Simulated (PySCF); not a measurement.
C5H6ClPS (SMILES CCc1csc(Cl)p1)

```yaml
atoms:
  - { symbol: C, position_ang: [-1.8567, -0.9061, 0.2751] }
  - { symbol: C, position_ang: [-1.2281, 0.2440, -0.5093] }
  - { symbol: C, position_ang: [0.2478, 0.3159, -0.2480] }
  - { symbol: C, position_ang: [0.8128, 1.3019, 0.4851] }
  - { symbol: S, position_ang: [2.5106, 1.2475, 0.7481] }
  - { symbol: C, position_ang: [2.7124, -0.2189, -0.1516] }
  - { symbol: Cl, position_ang: [4.3006, -0.8591, -0.2823] }
  - { symbol: P, position_ang: [1.3377, -0.9547, -0.8645] }
  - { symbol: H, position_ang: [-1.3860, -1.8476, -0.0032] }
  - { symbol: H, position_ang: [-1.7205, -0.7552, 1.3437] }
  - { symbol: H, position_ang: [-2.9215, -0.9723, 0.0659] }
  - { symbol: H, position_ang: [-1.6974, 1.1882, -0.2257] }
  - { symbol: H, position_ang: [-1.3974, 0.0840, -1.5767] }
  - { symbol: H, position_ang: [0.2851, 2.1319, 0.9213] }
```

Geometry: GFN2-xTB.

All numbers below come from PBE0/pcSseg-1, SCF density, gas phase, non-relativistic in PySCF 2.14.0.

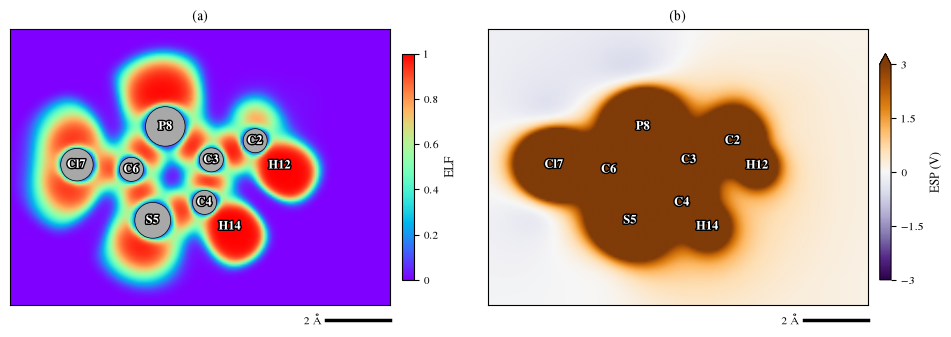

Figure 1. (a) ELF; (b) electrostatic potential on the plane of atoms C4, S5 and C6. Grey discs cover the atomic cores in the ELF map.

### Read the bonding off the picture.

The plane passes through C, S, Cl, P and H nuclei. C–C (1.35 Å): the ELF peaks at about 0.90 between the atoms, as expected for localised, covalent bonding. C–P (1.71 Å): the ELF peaks at about 0.90 between the atoms; a covalent bond. C–Cl (1.72 Å): the ELF peaks at about 0.90 between the atoms: localised, covalent bonding. C–S (1.72 Å): the ELF peaks at about 0.90 between the atoms (localised, covalent bonding). C–H (1.08 Å): the ELF climbs to about 1 towards the hydrogen, as it does in any bond to H (a covalent bond by its length). The ELF also peaks beside S5, Cl7 and P8, away from the bonds: lone-pair regions. In this plane, outside the dense part of the molecule, the potential is most negative (−0.5 V) near P8.

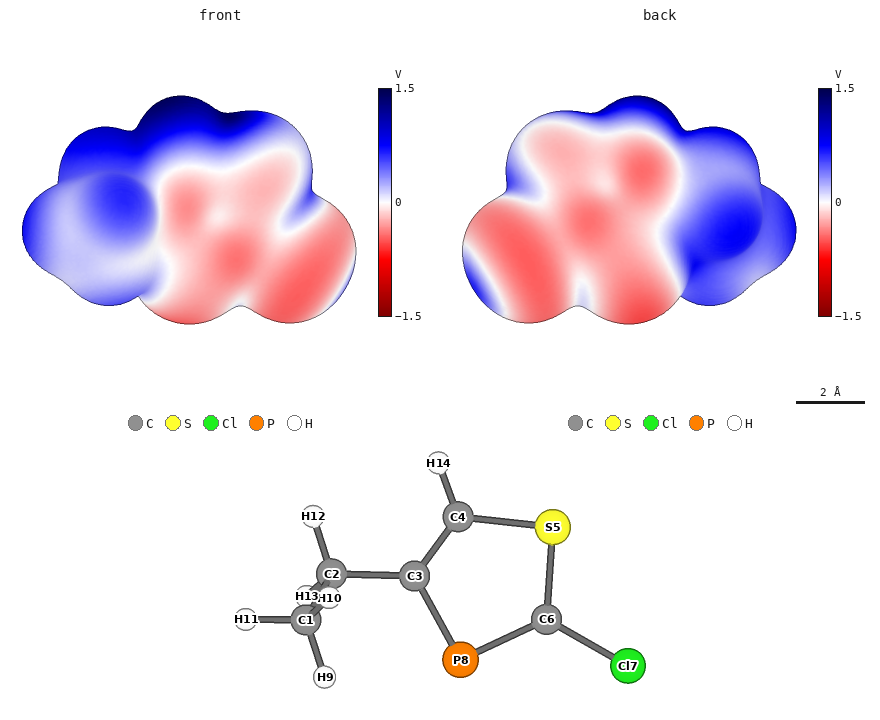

Figure 2. The electrostatic potential painted on the density surface at 0.002 e/bohr³, seen from the front and from behind; red is negative and blue positive. The bare structure is drawn below in the same view.

### Which sites attract a positive test charge, and which a negative one?

A positive charge is drawn to the negative regions and a negative charge to the positive ones. The most negative region (about −0.5 V) lies over P8, the most positive (about +1.4 V) over C4, S5 and H14. Cl7 shows a σ-hole: about +0.6 V at the tip opposite its bond, against about −0.4 V on its flanks.

### How polar is the molecule by this calculation?

Its dipole moment is 2.50 D.

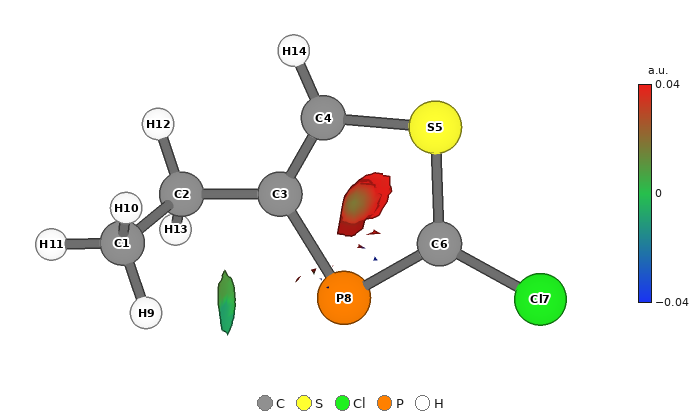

Figure 3. Non-covalent interaction (NCI) plot: the surface where the reduced density gradient is 0.6, for densities under 0.05 a.u., coloured by sign(λ₂)ρ; seen across its widest extent.

### Identify the weak interactions.

Between H9 and C1 on one side and P8 and C3 on the other: a weak contact, attractive (blue-green) on one side and crowded (olive to red) on the other; inside the ring or cage of C3, C4, S5, C6 and P8: steric crowding (red).

Time and hardware: the PBE0/pcSseg-1 NMR shielding run behind this (14 atoms in its input) took 1.8 min (wall time) on one thread (processor not recorded).
